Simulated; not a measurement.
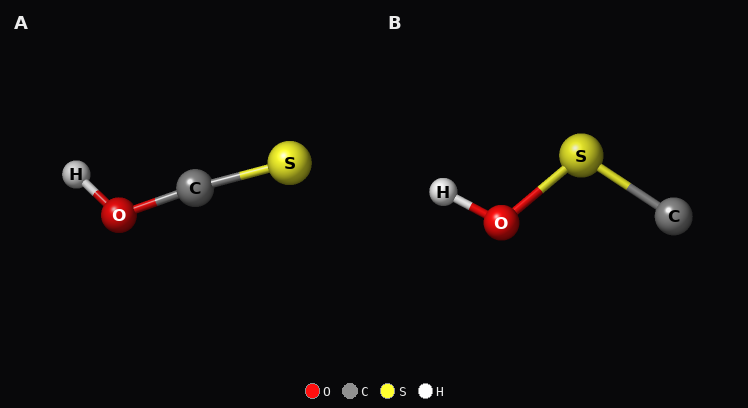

2 stationary structures of one formula. The species has charge +1 and is a spin singlet. Geometries: PBE0-D4/def2-TZVP. Electronic energies: RHF-CCSD(T) (frozen core)/def2-TZVPP, without zero-point energy. No frequency run is at hand to confirm each as a minimum.

### Which is lowest in energy, and by how much?

A is lowest; B lies 111.6 kcal/mol above it (Cs).

Give E(B) − E(A) in kcal/mol at these levels too: PBE-D4/def2-TZVPP; RHF-CCSD(T) (frozen core)/def2-TZVPP; ωB97M-V/def2-TZVPP; PBE0-D4/def2-TZVPP; B3LYP-D4/def2-TZVPP; r2SCAN-D4/def2-TZVPP; PBE0-D4/def2-TZVP.

| level | E(B) − E(A) (kcal/mol) |
| --- | --- |
| PBE-D4/def2-TZVPP | +117.3 |
| RHF-CCSD(T) (frozen core)/def2-TZVPP | +111.6 |
| ωB97M-V/def2-TZVPP | +113.3 |
| PBE0-D4/def2-TZVPP | +118.5 |
| B3LYP-D4/def2-TZVPP | +115.5 |
| r2SCAN-D4/def2-TZVPP | +119.3 |
| PBE0-D4/def2-TZVP | +118.6 |

Time and hardware: 14 timed runs behind this (inputs of 4 atoms) took 0.5 to 7 s of wall time each (median 1.1 s), on 2 threads of Intel Xeon Platinum 8488C. The hosts were shared, and the program was a development build.
